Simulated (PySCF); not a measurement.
# C2H8O3Si2: a tour of settings, part 2 of 2

PySCF 2.14.0. Atoms count from 0. The steps go on from the part before.

### 5 NMR shieldings: PBE0/pcSseg-0

The job: settings as JSON, then the geometry in Å.

```
{"job": {"kind": "nmr", "xc": "PBE0", "basis": "pcSseg-0", "pop": false, "scf": {"level_shift": 0.1}}, "charge": 0, "multiplicity": 1}
O      1.148114    -1.000400     1.639046
C      0.641421    -0.524568     0.656767
C     -0.851776    -0.248943     0.556122
O     -1.158808     0.483572    -0.575381
Si    -2.603771     0.984207    -1.117706
O      1.313668    -0.211947    -0.423670
Si     2.956988    -0.442227    -0.566845
H     -1.160719     0.274405     1.470575
H     -1.361933    -1.223082     0.549469
H     -3.486981    -0.155496    -1.385612
H     -2.162520     1.686657    -2.308174
H     -3.264892     1.839089    -0.126492
H      3.636045     0.368572     0.436767
H      3.105167     0.040260    -1.931439
H      3.245584    -1.862109    -0.400996
```

Level: GIAO PBE0/pcSseg-0 NMR shielding, non-relativistic, gas phase.

The program printed:

```text
final grid: 122872 points
cycle   1  E = -883.4561325267  dE =  1.119e+00  |g| = 1.091e+00  |ddm| = 3.891e+00
cycle   2  E = -883.2848814156  dE =  1.713e-01  |g| = 1.529e+00  |ddm| = 2.776e+00
cycle   3  E = -883.6888480880  dE = -4.040e-01  |g| = 2.094e-01  |ddm| = 1.372e+00
cycle   4  E = -883.6967467820  dE = -7.899e-03  |g| = 6.776e-02  |ddm| = 2.643e-01
cycle   5  E = -883.6975681046  dE = -8.213e-04  |g| = 9.914e-03  |ddm| = 7.328e-02
cycle   6  E = -883.6975886168  dE = -2.051e-05  |g| = 4.138e-03  |ddm| = 1.407e-02
cycle   7  E = -883.6975914188  dE = -2.802e-06  |g| = 1.791e-03  |ddm| = 3.820e-03
cycle   8  E = -883.6975919762  dE = -5.574e-07  |g| = 4.421e-04  |ddm| = 1.754e-03
cycle   9  E = -883.6975920145  dE = -3.838e-08  |g| = 6.390e-05  |ddm| = 5.410e-04
cycle  10  E = -883.6975920160  dE = -1.407e-09  |g| = 2.085e-05  |ddm| = 1.400e-04
cycle  11  E = -883.6975920161  dE = -1.421e-10  |g| = 7.580e-06  |ddm| = 4.065e-05
level shift removed, Fock matrix diagonalised once more
converged SCF energy = -883.6975920161

GIAO shielding tensors (ppm)
atom      isotropic    diamagn.    paramagn.     s11        s22        s33       span
  0 O     -134.565     399.335    -533.900   -426.996   -293.641    316.943    743.939
  1 C        6.785     246.911    -240.125    -94.953     34.740     80.569    175.522
  2 C      121.980     243.174    -121.193     95.254    108.272    162.414     67.160
  3 O      359.971     404.300     -44.329    270.180    395.852    413.882    143.702
  4 Si     406.958     878.861    -471.903    339.920    354.384    526.569    186.649
  5 O      168.582     404.414    -235.833     -7.884    212.561    301.068    308.953
  6 Si     412.392     878.522    -466.130    361.110    370.630    505.435    144.325
  7 H       28.856      29.427      -0.571     24.016     29.049     33.503      9.488
  8 H       28.783      29.259      -0.476     24.220     28.907     33.224      9.004
  9 H       27.932      29.054      -1.122     23.776     26.408     33.611      9.835
 10 H       27.746      29.758      -2.011     22.802     26.759     33.677     10.876
 11 H       27.939      29.045      -1.106     23.759     26.366     33.693      9.934
 12 H       27.911      29.086      -1.176     23.814     26.629     33.288      9.474
 13 H       28.086      29.676      -1.590     23.648     27.421     33.189      9.541
 14 H       27.912      29.062      -1.150     23.826     26.638     33.271      9.445
```

It took 7.6 s on 1 thread of Intel Xeon Platinum 8488C, shared host; peak memory 0.56 GiB.

In short: δ C1 189.0, C2 73.8, O0 475.2, O5 172.0, H9 5.42, H12 5.32 ppm (means over like atoms).

### 6 Ultraviolet spectrum: OLYP/def2-SVPD

The job, as its differences from that of step 5:

```diff
@@ -1,2 +1,2 @@
-{"job": {"kind": "nmr", "xc": "PBE0", "basis": "pcSseg-0", "pop": false, "scf": {"level_shift": 0.1}}, "charge": 0, "multiplicity": 1}
+{"job": {"kind": "uv", "xc": "OLYP", "basis": "def2-SVPD", "nstates": 3, "ntriplets": 2, "tda": false, "scf": {"damp": 0.1}}, "charge": 0, "multiplicity": 1}
 O      1.148114    -1.000400     1.639046
```

With the program's defaults for keys left out, this is: TDDFT OLYP/def2-SVPD, vertical, gas phase, core orbitals frozen in the response.

The program printed, shortened:

```text
damping 0.10 in the first 6 cycles
final grid: 122872 points
cycle   1  E = -884.9596781748  dE =  9.582e-01  |g| = 1.190e+00  |ddm| = 5.628e+00
cycle   2  E = -884.1311916470  dE =  8.285e-01  |g| = 2.314e+00  |ddm| = 5.535e+00
cycle   3  E = -882.9810756507  dE =  1.150e+00  |g| = 3.402e+00  |ddm| = 6.922e+00
cycle   4  E = -871.9081391642  dE =  1.107e+01  |g| = 5.546e+00  |ddm| = 7.357e+01
cycle   5  E = -837.0328775219  dE =  3.488e+01  |g| = 1.145e+01  |ddm| = 6.887e+01
cycle   6  E = -729.1512569300  dE =  1.079e+02  |g| = 1.230e+01  |ddm| = 3.983e+02
cycle   7  E = -595.1195474011  dE =  1.340e+02  |g| = 2.039e+01  |ddm| = 4.145e+02
cycle   8  E = -840.5301127100  dE = -2.454e+02  |g| = 9.860e+00  |ddm| = 1.307e+02
cycle   9  E = -820.0528417722  dE =  2.048e+01  |g| = 8.820e+00  |ddm| = 9.141e+01
cycle  10  E = -805.9384321685  dE =  1.411e+01  |g| = 1.181e+01  |ddm| = 1.001e+02
[... 4 cycles left out ...]
cycle  15  E = -885.1883294237  dE = -9.227e-01  |g| = 3.842e-01  |ddm| = 4.469e+00
cycle  16  E = -885.2194838547  dE = -3.115e-02  |g| = 2.369e-01  |ddm| = 1.024e+00
cycle  17  E = -885.2286746281  dE = -9.191e-03  |g| = 9.691e-02  |ddm| = 4.145e-01
cycle  18  E = -885.2306800165  dE = -2.005e-03  |g| = 3.086e-02  |ddm| = 1.784e-01
cycle  19  E = -885.2308784406  dE = -1.984e-04  |g| = 1.001e-02  |ddm| = 5.399e-02
cycle  20  E = -885.2308972534  dE = -1.881e-05  |g| = 2.644e-03  |ddm| = 1.514e-02
cycle  21  E = -885.2308987160  dE = -1.463e-06  |g| = 4.487e-04  |ddm| = 5.053e-03
cycle  22  E = -885.2308987671  dE = -5.114e-08  |g| = 1.244e-04  |ddm| = 1.250e-03
cycle  23  E = -885.2308987710  dE = -3.952e-09  |g| = 5.231e-05  |ddm| = 4.167e-04
cycle  24  E = -885.2308987717  dE = -6.692e-10  |g| = 4.327e-06  |ddm| = 9.861e-05
converged SCF energy = -885.2308987717

Static polarisability (au): isotropic 88.539, principal 72.732 89.079 103.807

Singlet excitations
state   eV       nm        f      main configurations
  1   5.4783    226.3   0.00276   H->L 0.97
  2   5.6699    218.7   0.01459   H->L+1 0.96
  3   5.8335    212.5   0.00823   H-1->L 0.96

Triplet excitations (Tamm-Dancoff, eV): 5.0641 5.5417
```

Wall time 61 s (1 thread of Intel Xeon Platinum 8488C, shared host); peak memory 0.79 GiB.

Frontier orbitals and where they lie:

```tsv
orbital	eV	atoms
HOMO−3	-7.77	O5 28 %, O0 23 %, Si6 10 %
HOMO−2	-7.69	O3 32 %, Si4 13 %, O0 12 %
HOMO−1	-6.85	O3 51 %, Si4 12 %, C2 9 %
HOMO	-6.45	O0 60 %, O5 10 %, O3 9 %
LUMO	-1.13	C1 35 %, O0 26 %, O5 13 %
LUMO+1	-0.86	Si6 20 %, Si4 15 %, C1 9 %
LUMO+2	-0.49	Si4 24 %, Si6 22 %, H11 7 %
```

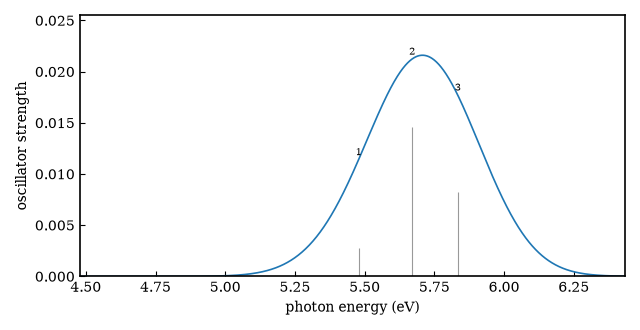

Absorption spectrum from the 3 singlet states computed; above the last one it falls off for lack of states. Lines are broadened to a width of 0.40 eV (Gaussian).

Ground-state properties from the same run:

```tsv
property	computed
dipole moment (D)	1.42
polarisability (Å³)	13.12
HOMO–LUMO gap (eV)	5.32
−ε(HOMO) (eV)	6.45
```

### 7 Side by side: NMR shifts

Shifts (ppm) of some atoms, chosen among heavy atoms and hydrogens apart, means over like atoms, with basis size and wall time:

```tsv
run	H9	H12	O0	O5	O3	Si4	Si6	functions	time
PBE0/pcSseg-1	4.95	4.91	434.0	187.7	8.4	-36.4	-38.6	173	20 s
PBE0/pcSseg-0	5.42	5.32	475.2	172.0	-19.4	-61.2	-66.7	87	7.6 s
```

### 8 Summary of results

What follows sums up all 2 parts.

| quantity | value |
| --- | --- |
| 13C shifts against TMS (PBE0/pcSseg-1) | 177.4, 67.7 ppm |
| 1H shifts against TMS (PBE0/pcSseg-1, means over atoms taken as alike) | 4.95, 4.91, 4.33 ppm |
| 17O shifts against H2O (PBE0/pcSseg-1) | 434.0, 187.7, 8.4 ppm |
| 29Si shifts against TMS (PBE0/pcSseg-1) | -36.4, -38.6 ppm |
| lowest singlet (OLYP/def2-SVPD) | 5.48 eV (226 nm), f = 0.003 |
| brightest single state of those computed | state 2, 5.67 eV, f = 0.015 |
| lowest triplet | 5.06 eV |
| range of the shift of O0 | 434.0 to 475.2 ppm |
| property runs in this session | 5, of which 1 failed and 1 gave unsound results |

**Reading.** Single values in the summary come from the first sound run of each kind (PBE0/pcSseg-1; OLYP/def2-SVPD), which need not be the best level. At PBE0/pcSseg-1: The largest span, 629 ppm, is at O0, where the paramagnetic term is -499 ppm. The lowest singlet, at 5.48 eV, is HOMO→LUMO 0.97 and is weak; of the 3 states computed, the strongest absorption comes from state 2 at 5.67 eV. The lowest triplet lies 0.41 eV below the lowest singlet (triplets in Tamm-Dancoff, singlets in full TDDFT). Across the 2 runs the shift of O0 moves most, between 434.0 (PBE0/pcSseg-1) and 475.2 ppm (PBE0/pcSseg-0).
